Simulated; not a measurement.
# Ab initio melt-quench of GaGeTe5 (119 atoms), part 2 of 3

What local order forms when GaGeTe5 (119 atoms) is quenched by DFT dynamics?

Kohn-Sham DFT, PBE+D3(BJ), PAW (set soft_2, large core), plane waves.

The cell: 17 Ga, 17 Ge and 85 Te. The Brillouin zone is sampled at Γ only, in a cell whose shortest periodic width is 16 Å. Spin–orbit coupling is left out.

So far, density (g/cm³): step 5 (distances and neighbours late in the run) 5.55.

## (6) Quench from 1050 to 300 K

The set temperature is lowered linearly, to freeze the liquid.

input.yaml

```yaml
crystal:
  lattice:
    - [15.8331, 0.0, 0.0]
    - [0.0, 15.8331, 0.0]
    - [0.0, 0.0, 15.8331]
  atoms:
    - { symbol: Ga, position: [0.71605, 0.27793, 0.9181] }
    - { symbol: Ga, position: [0.84123, 0.33358, 0.11403] }
    - { symbol: Ga, position: [0.05911, 0.57204, 0.52851] }
    - { symbol: Ga, position: [0.48322, 0.18789, 0.0184] }
    [... 109 atom lines left out ...]
    - { symbol: Te, position: [0.42031, 0.37815, 0.82914] }
    - { symbol: Te, position: [0.75044, 0.41974, 0.00888] }
    - { symbol: Te, position: [0.11431, 0.02747, 0.33852] }
    - { symbol: Te, position: [0.07464, 0.72074, 0.70613] }
    - { symbol: Te, position: [0.17867, 0.32956, 0.47943] }
    - { symbol: Te, position: [0.4385, 0.34235, 0.50255] }
kpoints:
  mp_grid: { grid: [1, 1, 1] }
hamiltonian:
  xc: pbe
  pseudopotentials: { kind: paw, core: large }
  dispersion: d3bj
scf:
  occupations: { method: fermi_dirac, width: 0.09 }
output:
  forces: true
md:
  timestep: 3
  n_steps: 1240
  ensemble: nvt_langevin
  temperature: 1050
  initial_velocities: maxwell_boltzmann
  seed: 6105
  temperature_schedule: [{ n_steps: 1240, end_temperature: 300.0 }]
```

The run is started by

```sh
$ dft run input.yaml --threads 32 --pin off --max-ram 143360MiB --backend cuda --events-out ev --progress --plain --runs-dir out
```

It took 15 min on 1 × NVIDIA GB200 with 32 threads of Arm Neoverse V2, shared host; peak memory 2 GiB; 59 min of CPU time.

That memory is the host's.

Rows from the run:

```
time (fs)  T (K)  potential (meV/atom)
      0.0   1041                   0.0
    273.0   1019                  -2.9
    507.0   1016                 -27.0
    744.0    984                 -20.3
   1014.0    860                 -35.1
   1248.0    910                 -40.8
   1488.0    779                 -45.6
   1755.0    700                 -57.2
   1989.0    698                 -71.5
   2232.0    554                 -78.0
   2496.0    536                 -72.1
   2730.0    491                 -86.2
   2976.0    475                -103.6
   3237.0    424                -119.7
   3471.0    382                -131.9
   3720.0    317                -139.9
```

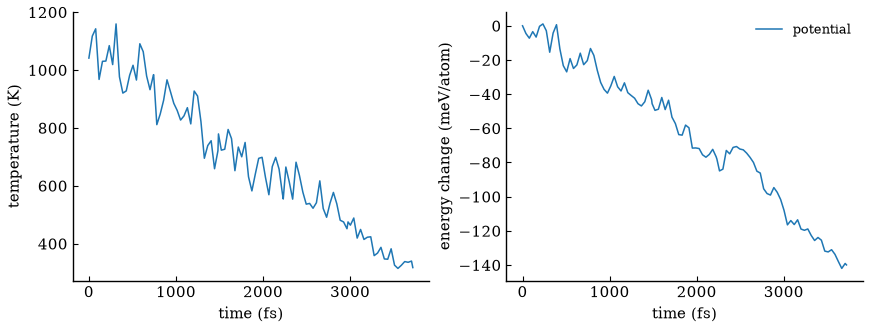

Temperature and energies against time.

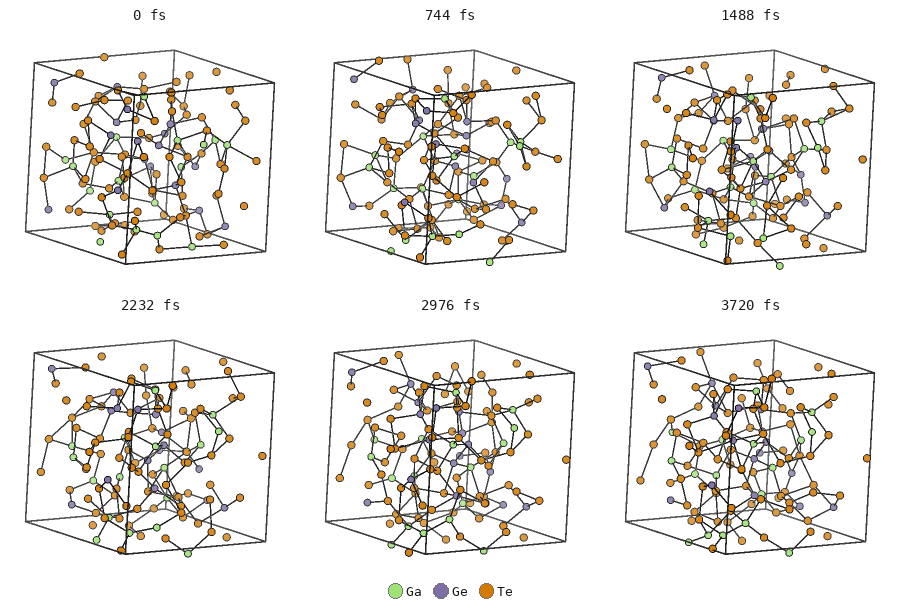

6 frames of the run. Bonds to atoms that aren't drawn are left out.

Mean square displacement at the end: Ga 2.6 Å², Ge 2.2 Å², Te 1.9 Å².

Potential energy along the quench, in blocks of steps:

```
from (ps)  to (ps)  mean T (K)  potential energy (meV/atom, from the first step)
     0.00     0.27        1054                                              -3.0
     0.31     0.58        1005                                             -15.9
     0.62     0.86         937                                             -19.9
     0.90     1.13         882                                             -35.5
     1.17     1.40         809                                             -41.8
     1.44     1.64         738                                             -45.1
     1.68     1.91         670                                             -57.1
     1.95     2.18         659                                             -73.6
     2.22     2.42         611                                             -77.5
     2.46     2.69         551                                             -76.0
     2.73     2.96         508                                             -96.1
     2.98     3.20         447                                            -113.0
     3.24     3.47         373                                            -124.0
     3.51     3.72         328                                            -136.6
```

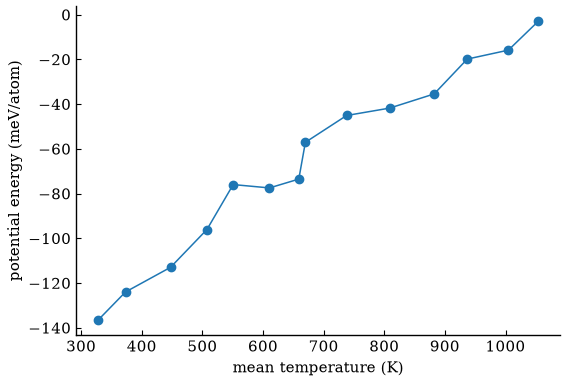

Potential energy against temperature along the quench.

The set temperature runs from 1050 K to 300 K at 202 K/ps. The potential energy falls by 134 meV/atom from the first block (1054 K) to the last (328 K); harmonic vibrations alone would give 94 meV/atom, and the rest comes from structural change and anharmonicity.

## (7) Held at 300 K

A hold at room temperature samples the structure of the quenched cell.

input.yaml

```yaml
crystal:
  lattice:
    - [15.8331, 0.0, 0.0]
    - [0.0, 15.8331, 0.0]
    - [0.0, 0.0, 15.8331]
  atoms:
    - { symbol: Ga, position: [0.76395, 0.33211, 0.89519] }
    - { symbol: Ga, position: [0.78724, 0.28731, 0.12068] }
    - { symbol: Ga, position: [0.07192, 0.61039, 0.4522] }
    - { symbol: Ga, position: [0.40907, 0.16275, 0.94399] }
    [... 109 atom lines left out ...]
    - { symbol: Te, position: [0.34698, 0.46621, 0.88504] }
    - { symbol: Te, position: [0.77323, 0.43594, 0.02204] }
    - { symbol: Te, position: [0.06898, 0.04135, 0.25409] }
    - { symbol: Te, position: [0.09899, 0.71441, 0.69646] }
    - { symbol: Te, position: [0.29887, 0.3101, 0.50089] }
    - { symbol: Te, position: [0.48377, 0.28523, 0.44159] }
kpoints:
  mp_grid: { grid: [1, 1, 1] }
hamiltonian:
  xc: pbe
  pseudopotentials: { kind: paw, core: large }
  dispersion: d3bj
scf:
  occupations: { method: fermi_dirac, width: 0.05 }
output:
  forces: true
md:
  timestep: 3
  n_steps: 650
  ensemble: nvt_nose_hoover
  temperature: 300
  initial_velocities: maxwell_boltzmann
  seed: 8730
```

Elapsed: 6.8 min, on 1 × NVIDIA GB200 with 32 threads; peak memory 2 GiB; 28 min of CPU time.

That memory is the host's.

Rows from the run:

```
time (fs)  T (K)  potential (meV/atom)  conserved (meV/atom)
      0.0    300                   0.0                  0.00
    126.0    327                  -5.4                  0.00
    273.0    284                 -10.8                 -0.01
    390.0    302                 -11.4                  0.00
    525.0    327                 -14.1                 -0.01
    651.0    300                 -18.3                 -0.01
    780.0    278                 -16.9                 -0.01
    903.0    308                 -18.4                  0.00
   1050.0    306                 -17.9                 -0.01
   1170.0    296                 -17.5                 -0.01
   1302.0    291                 -23.2                 -0.01
   1428.0    266                 -25.4                 -0.01
   1560.0    334                 -30.4                 -0.01
   1680.0    295                 -29.5                 -0.01
   1827.0    292                 -38.5                 -0.02
   1950.0    281                 -41.4                 -0.02
```

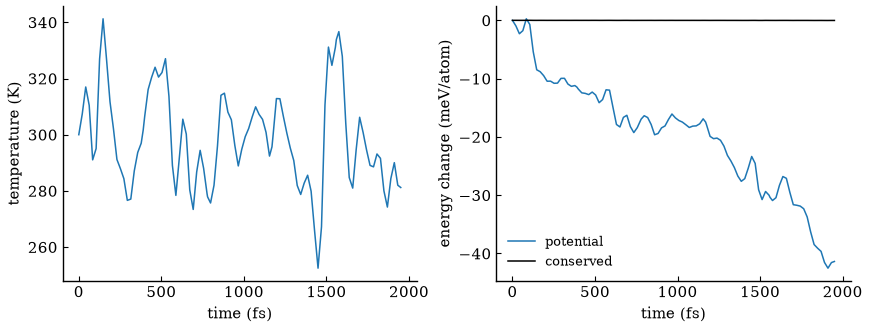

Temperature and energies against time.

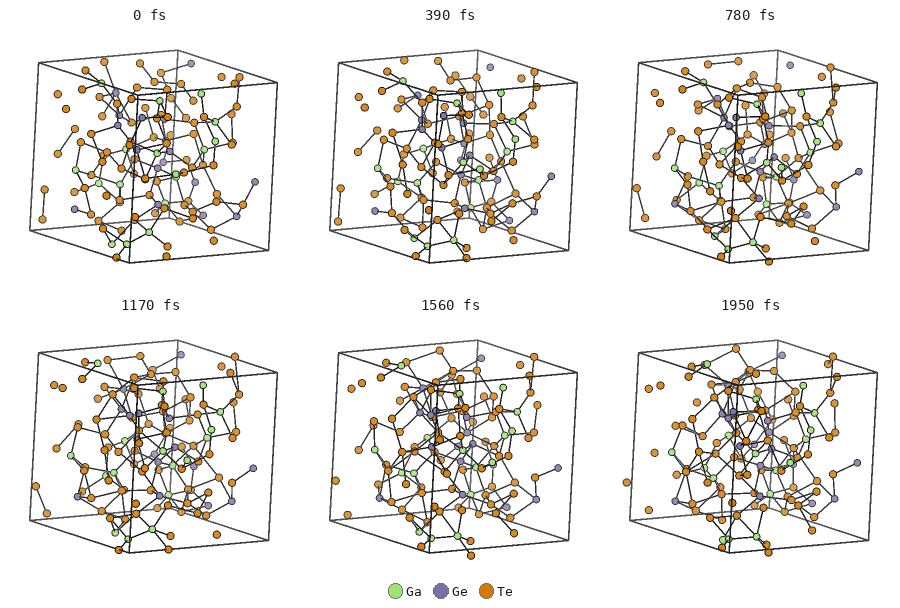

6 frames of the run. Bonds to atoms that aren't drawn are left out.

Mean square displacement from the first frame to the last: Ga 0.78 Å², Ge 0.85 Å², Te 0.82 Å².

The mean square displacement by time lag:

```
time lag (fs)  Ga (Å²)  Ge (Å²)  Te (Å²)
            3   8.8e-5   9.0e-5   5.3e-5
          123   0.0725   0.0893   0.0671
          204    0.125    0.152    0.132
          327    0.202    0.253    0.218
          447    0.244    0.317    0.284
          528    0.264    0.341    0.322
          651    0.306    0.363    0.380
          771    0.339    0.391    0.433
          852    0.358    0.409    0.461
          975    0.396    0.443    0.491
```

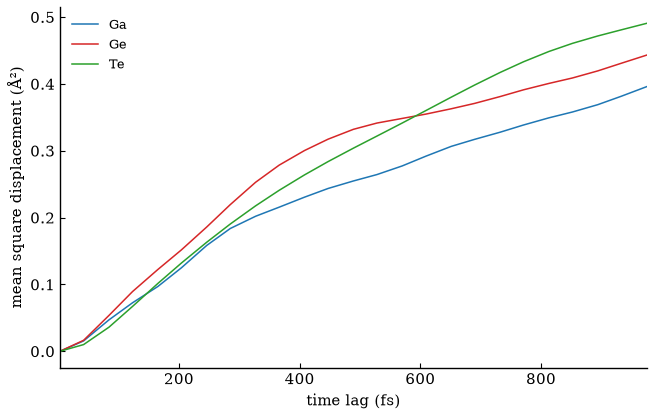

Mean square displacement against time lag.

The vibrational density of states has structure finer than the step of the table below, so its rows give means over 100 cm⁻¹, whole bins alone (the curve runs from 0 to 1494 cm⁻¹). Peaks (cm⁻¹: height): Ga 53.4: 0.786, 181.4: 1.18; Ge 42.7: 0.908, 138.7: 0.849; Te 53.4: 6.57.

From 521 steps of 3.0 fs, resolution about 21 cm-1. Table of vibrational density of states by wavenumber; means over each step; values in 1e-3 per cm⁻¹:

```
wavenumber (cm⁻¹)       Ga      Ge       Te
              100    0.475   0.712     4.05
              200    0.621   0.353    0.560
              300   0.0174  0.0116   0.0142
              400  0.00269  8.9e-4  0.00161
              500   1.7e-4  1.4e-4   7.9e-5
              600   1.4e-5  6.0e-6   1.1e-5
```

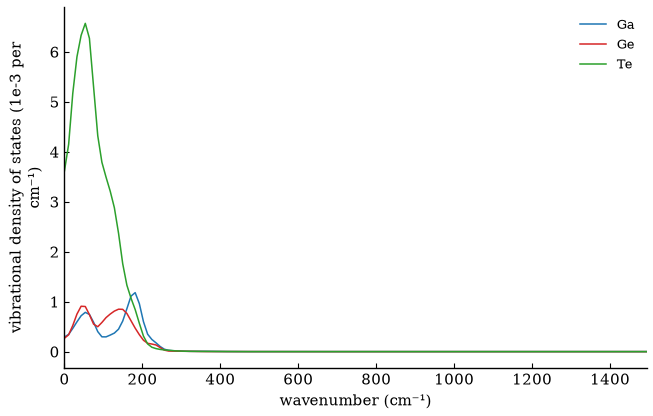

Vibrational density of states against wavenumber.

Over the second half of 1950 fs the temperature averages 296 K with swings of 17 K r.m.s. The conserved energy stays within 0.02 meV/atom. From first frame to last Ge has the largest mean square displacement, 0.85 Å² at the end; the farthest move is 2.77 Å. The most distinct maxima of the vibrational density of states (Ga) lie at 53 and 181 cm⁻¹, the highest at 181 cm⁻¹. The run spans 1.95 ps, short against slow rearrangements.

## (8) Distances and neighbours late in the run

The g(r) is a mean over the second half.

Density 5.55 g/cm³, 33.35 Å³ an atom.

Mean of 14 frames. g(r), total and by pair (bins of 0.2 Å):

```
r (Å)  total  Te-Te  Te-Ga  Te-Ge  Ga-Ga  Ga-Ge  Ge-Ge
 2.40   0.08   0.00   0.05   0.00   1.05   0.72   0.92
 2.60   1.25   0.02   4.42   1.03   2.33   0.99   2.06
 2.80   2.15   1.02   4.17   3.75   0.00   0.00   0.30
 3.00   1.34   1.47   0.63   2.25   0.08   0.00   0.08
 3.20   0.82   1.00   0.18   1.20   0.15   0.15   0.76
 3.40   0.75   0.91   0.23   1.03   0.39   0.46   0.27
 3.60   0.85   1.00   0.43   0.84   0.78   1.17   0.96
 3.80   1.01   1.08   0.79   0.73   2.52   1.76   1.46
 4.00   1.35   1.50   1.27   0.80   2.98   2.02   1.17
 4.20   1.46   1.65   1.23   1.14   2.04   1.53   1.65
 4.40   1.43   1.68   1.27   1.01   1.67   0.94   1.63
 4.60   1.11   1.23   1.04   1.02   0.49   0.77   0.99
 4.80   0.93   0.92   0.91   0.96   0.91   0.68   1.45
 5.00   0.76   0.69   0.77   0.92   0.63   0.92   0.80
 5.20   0.68   0.57   0.70   0.90   0.26   0.82   1.21
 5.40   0.68   0.57   0.74   0.83   0.50   0.82   0.94
 5.60   0.77   0.72   0.92   0.72   0.55   1.04   0.57
 5.80   0.93   0.92   1.00   0.91   0.97   0.99   0.58
 6.00   1.04   1.12   0.95   0.90   0.82   1.21   1.02
 6.20   1.22   1.24   1.20   1.20   1.26   1.26   0.83
 6.40   1.18   1.15   1.29   1.21   1.28   1.14   0.63
 6.60   1.08   1.05   1.05   1.21   1.40   0.93   0.57
 6.80   1.05   1.02   1.02   1.15   1.12   1.13   0.74
 7.00   1.00   1.02   1.02   0.98   0.67   1.07   0.69
 7.20   0.97   0.94   0.94   1.08   0.75   1.14   0.81
 7.40   0.96   1.00   0.91   0.98   0.51   1.17   0.50
 7.60   0.97   0.99   0.93   0.95   0.77   1.34   0.78
 7.80   1.00   1.01   1.01   0.98   0.67   1.08   1.14
```

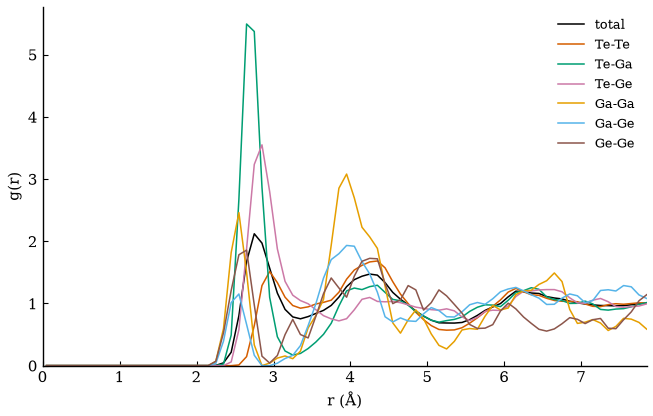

Pair distribution functions, lightly smoothed.

## (9) Cell and atoms relaxed

The cell is relaxed with the atoms, since the starting lattice needn't suit this functional.

input.yaml, the sections that differ from step 7:

```yaml
crystal:
  lattice:
    - [15.8331, 0.0, 0.0]
    - [0.0, 15.8331, 0.0]
    - [0.0, 0.0, 15.8331]
  atoms:
    - { symbol: Ga, position: [0.77013, 0.30362, 0.84919] }
    - { symbol: Ga, position: [0.86775, 0.288, 0.04955] }
    - { symbol: Ga, position: [0.05191, 0.64125, 0.4688] }
    - { symbol: Ga, position: [0.43465, 0.1814, 0.00305] }
    [... 109 atom lines left out ...]
    - { symbol: Te, position: [0.40684, 0.41483, 0.8733] }
    - { symbol: Te, position: [0.79037, 0.41858, 0.97749] }
    - { symbol: Te, position: [0.01446, 0.95318, 0.23254] }
    - { symbol: Te, position: [0.08611, 0.67986, 0.74656] }
    - { symbol: Te, position: [0.25828, 0.30509, 0.53007] }
    - { symbol: Te, position: [0.4514, 0.26451, 0.46612] }
relax:
  f_tol: 0.05
  max_steps: 150
  cell: {}
# kpoints, hamiltonian, scf, output: as in step 7
# md: removed
```

It took 19 s on 1 × NVIDIA GB200 with 32 threads; peak memory 2 GiB.

That memory is the host's.

The program notes that the band table was not solved further than the SCF left it. Further notices: relaxed geometry near dispersion switch.

Relaxation path:

```
step  energy less that of the first step (eV)  largest force component (eV/Å)  pressure (GPa)  volume (Å³)
   1                                   0.0000                          0.9248           -0.63      3969.15
   2                                  -2.9537                          0.3740            0.22      3874.44
   3                                  -3.9002                          0.2341           -0.08      3885.12
   4                                  -4.2467                          0.2072            0.05      3860.00
   5                                  -4.3783                          0.1771           -0.02      3860.41
   6                                  -4.4401                          0.1863           -0.02      3862.09
   7                                  -4.5093                          0.2150            0.01      3858.75
   8                                  -4.5685                          0.1739            0.01      3860.30
   9                                  -4.6264                          0.0935            0.00      3863.07
  10                                  -4.6725                          0.0874           -0.01      3863.71
  11                                  -4.6997                          0.0797            0.00      3862.08
  12                                  -4.7264                          0.0553           -0.01      3861.92
  13                                  -4.7431                          0.0769            0.00      3859.50
  14                                  -4.7545                          0.0431            0.00      3859.45
  15                                  -4.7407                          0.0431            0.00      3859.45
```

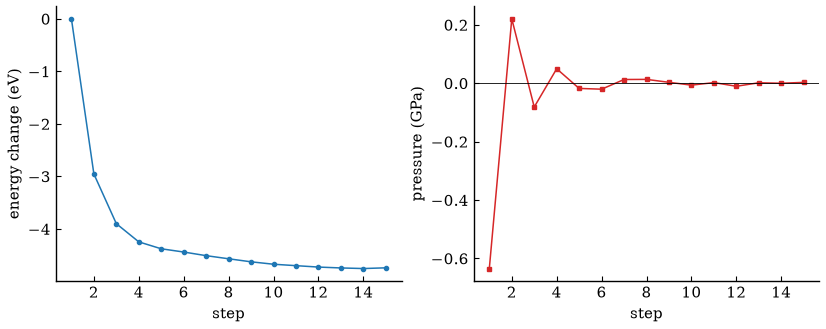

Energy and pressure along the relaxation.

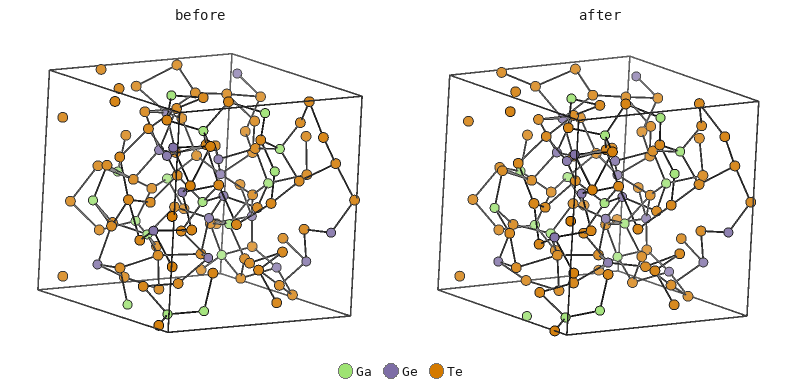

The structure before and after the relaxation, drawn at the same scale. Bonds to atoms that aren't drawn are left out.

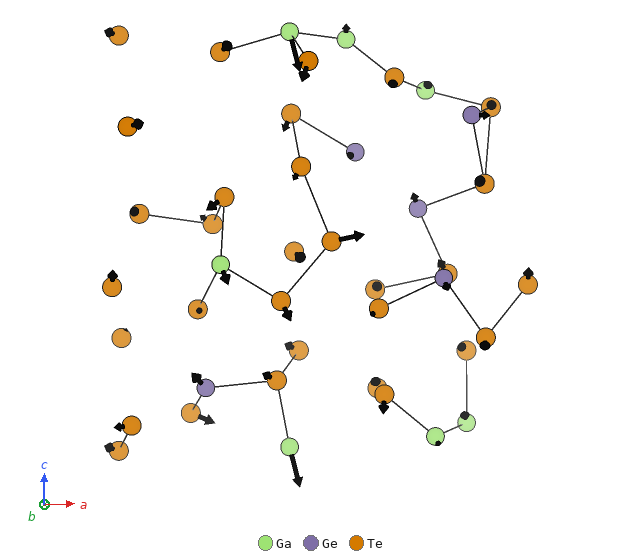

Displacements in the relaxation, exaggerated, measured against the changing cell; the longest in the cell stands for 0.75 Å. Drawn is a slice 5 Å thick, seen along the normal of the ac plane. Bonds to atoms that aren't drawn are left out.

```
     cell as run  before   after  change
           a (Å)  15.833  15.922  +0.6 %
           b (Å)  15.833  15.726  -0.7 %
           c (Å)  15.833  15.424  -2.6 %
           α (°)   90.00   88.78  -1.4 %
           β (°)   90.00   91.20  +1.3 %
           γ (°)   90.00   91.12  +1.2 %
volume (Å³/atom)   33.35   32.43  -2.8 %
```

The atoms that moved most (Å, as changes of fractional coordinates times the final cell):

```
 atom      dx      dy      dz  length
  Ga4   0.183  -0.064  -0.729   0.754
 Te37   0.575   0.121   0.108   0.597
Te103  -0.229  -0.474   0.219   0.570
 Te68  -0.033  -0.463  -0.314   0.560
 Te47   0.279   0.148   0.441   0.542
 Ge22   0.044  -0.425  -0.312   0.529
 Te89  -0.058  -0.413  -0.258   0.491
Te119   0.118  -0.434  -0.101   0.461
```

The relaxation changed the energy by -39.8 meV/atom, and atoms moved by 0.30 Å r.m.s., 0.75 Å at most.

## (10) Distances and neighbours after relaxation

Density 5.71 g/cm³, 32.43 Å³ an atom.

g(r), total and by pair (bins of 0.2 Å):

```
r (Å)  total  Te-Te  Te-Ga  Te-Ge  Ga-Ga  Ga-Ge  Ge-Ge
 2.40   0.14   0.00   0.00   0.00   1.74   1.77   1.74
 2.60   1.54   0.00   6.61   0.61   1.67   0.00   1.54
 2.80   2.05   0.99   2.55   5.02   0.00   0.00   0.00
 3.00   1.32   1.89   0.00   1.66   0.00   0.00   1.12
 3.20   0.59   0.79   0.00   0.94   0.00   0.00   0.00
 3.40   0.67   0.84   0.09   1.00   0.00   0.47   0.00
 3.60   0.84   1.08   0.41   0.57   0.85   1.62   0.00
 3.80   1.19   1.18   0.58   1.11   5.08   2.18   2.25
 4.00   1.25   1.38   1.59   0.67   2.04   0.65   0.64
 4.20   1.55   1.66   1.56   0.97   1.88   2.40   2.47
 4.40   1.55   1.90   1.38   1.05   1.12   1.38   0.57
 4.60   1.14   1.23   0.96   1.21   1.01   0.49   1.50
 4.80   0.89   0.78   1.07   1.01   0.00   0.68   1.89
 5.00   0.71   0.59   0.64   0.97   0.85   1.06   0.82
 5.20   0.52   0.42   0.59   0.75   0.00   0.19   1.19
 5.40   0.71   0.68   0.77   0.69   0.36   1.10   0.36
 5.60   0.77   0.61   0.92   0.95   1.01   1.02   1.00
 5.80   0.90   0.87   1.01   0.82   0.93   0.93   0.94
 6.00   1.08   1.09   1.15   0.88   1.49   1.17   1.18
 6.20   1.34   1.43   1.30   1.43   0.27   1.12   0.27
 6.40   1.15   1.20   1.06   1.07   1.05   1.43   1.04
 6.60   0.97   1.13   0.69   0.80   2.42   0.73   0.25
 6.80   1.15   1.06   1.22   1.25   0.91   1.72   0.91
 7.00   0.98   0.92   1.17   1.13   0.65   0.43   0.43
 7.20   1.02   0.93   0.88   1.29   0.61   1.33   1.42
 7.40   0.90   0.96   0.87   0.85   0.19   1.16   0.38
 7.60   1.00   0.98   0.92   1.12   0.56   1.29   0.74
```

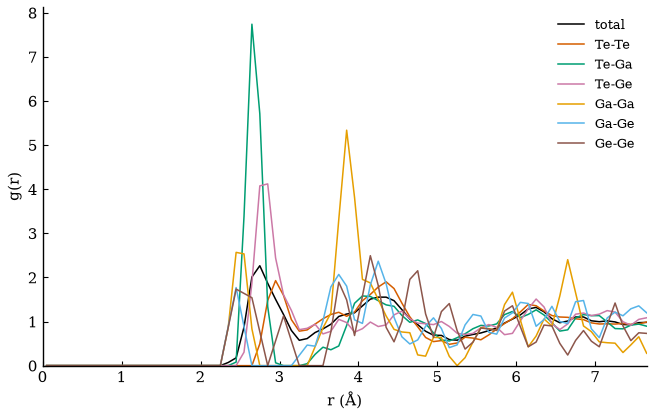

Pair distribution functions, lightly smoothed.

(Part 2 of 3 ends here.)

[Logs are printed without paths, hosts, clocks, repeated set-up lines and the standing remarks that a program may print on its own settings, such as how far it seeks lower states.]

[Hosts, paths, dates, database ids (printed as entryN), source tags and the programs' standing remarks are cut or masked in the printed files.]
